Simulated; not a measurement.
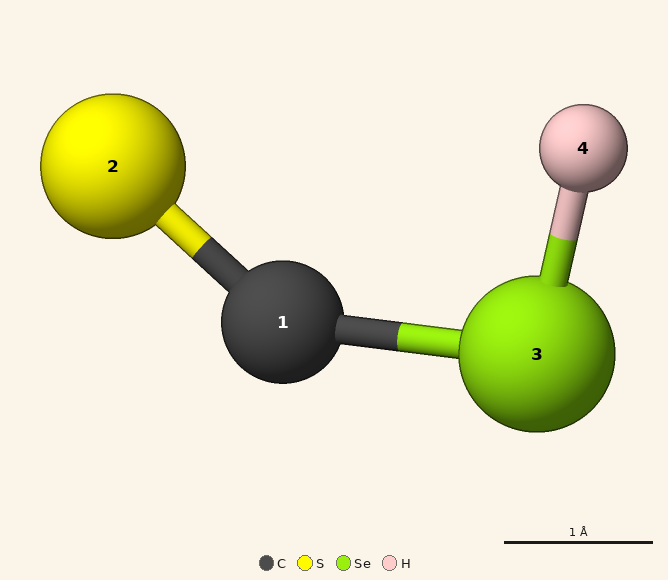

Numbered structure. The species is neutral and a spin doublet. The computed structure is the end point of a PBE0-D4/def2-TZVP optimisation. No frequency run is at hand to confirm it as a minimum.

**How are the neighbours of atom 3 arranged?**

Se3 has 2 neighbours (C1 at 1.81, H4 at 1.49 Å); the arrangement is bent.

**What is the geometry at C1?**

C1 has 2 neighbours (S2 at 1.56, Se3 at 1.81 Å); the arrangement is bent.

The PBE0-D4/def2-TZVP run behind this (4 atoms in its input) took 31 s of wall time on 2 threads of Arm Neoverse V1. The host was shared, so the time is rough. The program was a development build.
